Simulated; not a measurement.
**Cl2FH2NSn: single point in a Gaussian basis**

Aim: a single point in a Gaussian basis, for Cl2FH2NSn, run from a script. SMILES: [NH2][Sn]([F])([Cl])[Cl].

All numbers are computed with the Python package of the program. Level of theory: B3LYP/def2-SVP.

### 1 The structure

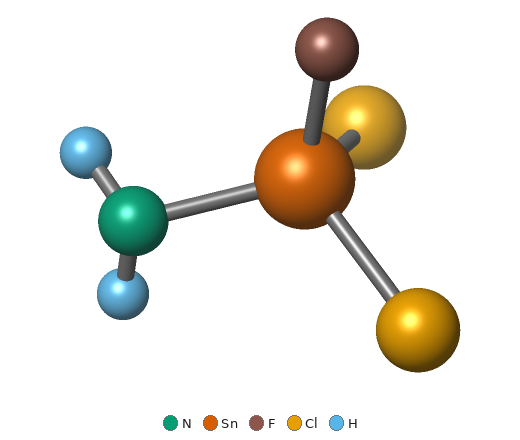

The structure that the script starts from, seen from a chosen angle (nitrogen teal, tin orange, fluorine brown, chlorine amber, hydrogen blue).

No structure file is read: the coordinates are typed or built in the script.

### 2 The code

Input file energy_cl2fh2nsn.py:

```python
'''Single point of Cl2FH2NSn.'''

import dft as az
from ase import Atoms


def main() -> None:
    atoms = Atoms(['N', 'Sn', 'F', 'Cl', 'Cl', 'H', 'H'], positions=[
        (-0.5208, 0.4916, 1.1953),
        (0.2561, -0.4934, -0.3992),
        (1.6978, -1.5857, 0.2271),
        (-1.3039, -1.8556, -1.387),
        (1.0616, 1.0382, -2.0117),
        (-1.3262, 1.1526, 0.7849),
        (0.1966, 1.1843, 1.5449),
    ])
    mol = az.Crystal.molecule_from_ase(atoms)

    base = (
        mol.calculation()
        .basis(gaussian='def2-SVP')  # the orbital basis, by name
        .functional('b3lyp')
        .accuracy('high')
    )
    outcome = base.run(threads=1, pin='off')
    rep = outcome.report

    print('reference energy %16.6f eV' % rep['reference_energy_ev'])
    print('total energy     %16.6f eV' % rep['free_energy_ev'])
    print('occupied orbitals outside the frozen core (up, down):', rep['n_occupied'], ' frozen:', rep['n_frozen'], ' virtual:', rep['n_virtual'])

    state = rep['mean_field']['state']
    print(f'mean field: {state["energy"]["hartree"]:.7f} Ha, <S^2> = {abs(state["spin_squared"]):.4f}, stability: {state.get("stability", {}).get("kind")}')


if __name__ == '__main__':
    main()
```

### 3 Launch

On the command line:

```bash
python energy_cl2fh2nsn.py
```

What it wrote:

```text
reference energy    -35110.494302 eV
total energy        -35110.494302 eV
occupied orbitals outside the frozen core (up, down): [37, 37]  frozen: 0  virtual: [63, 63]
mean field: -1290.2868668 Ha, <S^2> = 0.0000, stability: minimum
```

Run time: 13 s. Hardware: 1 thread of Arm Neoverse V1, shared host; peak memory 0.49 GiB.

Lines on the test bed's own set-up are left out of the output.

A comment line of the script is reworded here; the code is as run.

### 4 What the engine kept of the run

From the engine's report, whether the script printed it or not:

```tsv
item	value
SCF cycles in all	25
orbitals	100
total energy (eV)	-35110.49430
```

### 5 The command-line twin

Run from a file, the same calculation prints its log.

Input file input.yaml:

```yaml
crystal:
  periodic: [false, false, false]
  atoms:
    - { symbol: "N", position_ang: [-0.5208, 0.4916, 1.1953] }
    - { symbol: Sn, position_ang: [0.2561, -0.4934, -0.3992] }
    - { symbol: F, position_ang: [1.6978, -1.5857, 0.2271] }
    - { symbol: Cl, position_ang: [-1.3039, -1.8556, -1.387] }
    - { symbol: Cl, position_ang: [1.0616, 1.0382, -2.0117] }
    - { symbol: H, position_ang: [-1.3262, 1.1526, 0.7849] }
    - { symbol: H, position_ang: [0.1966, 1.1843, 1.5449] }
accuracy: high
basis:
  gaussian: { orbitals: def2-SVP }
hamiltonian:
  xc: b3lyp
```

On the command line:

```bash
dft run input.yaml --threads 1 --pin off --max-ram 4096MiB --backend cpu --events-out ev --progress --plain --runs-dir out
```

What it wrote:

```text
Warning: RAYON_NUM_THREADS=1 ignored (pool sized by the plan → 1); use --threads N
Engine: dft, aarch64-unknown-linux-gnu
Functional definition: B3LYP
  parameter a0 = 0.2
  parameter ax = 0.72
  parameter ac = 0.81
  exchange = (1 - a0 - ax)*slater_x + ax*b88_x + a0*exact_x
  correlation = (1 - ac)*vwn_rpa_c + ac*lyp_c
2194 factors; integrals over basis functions are off by at most 3.8e-9 eV
mean field evaluation 1: about -35102.1826 eV, gradient 6.4e1 eV
mean field evaluation 2: about -35072.1673 eV, gradient 1.3e2 eV
mean field evaluation 4: about -35110.2092 eV, gradient 8.4e0 eV
mean field evaluation 8: about -35110.4907 eV, gradient 1.3e0 eV
mean field evaluation 16: about -35110.4943 eV, gradient 1.5e-4 eV
mean field -35110.49426123 eV, -1290.2868653522 hartree, gradient 4.0e-8 eV, S^2 0.000000; 0 other end points of the search recorded, 0 dependent functions left out
reference -35110.49430180 eV, -1290.2868668433 hartree; 37, 37 occupied and 63, 63 virtual orbitals, 2194 factors
Total energy: -35110.49430180 eV, -1290.2868668433 hartree
```

Wall time 13 s (1 thread of Arm Neoverse V1, shared host); peak memory 0.41 GiB.

Script and command line differ by 0.000 meV in the energy.

### 6 Outcome

| quantity | value |
| --- | --- |
| total energy | -35110.4943 eV |

What this shows: The run converged in 25 cycles with 100 orbitals. Notes:
- The geometry is a force-field or estimated start, not a minimum of this method, and the basis set is short of its limit.
- def2 sets replace the cores of elements past krypton by effective core potentials.
- b3lyp holds the VWN-RPA fit, as in Gaussian; the form of ORCA and Turbomole is b3lyp5.
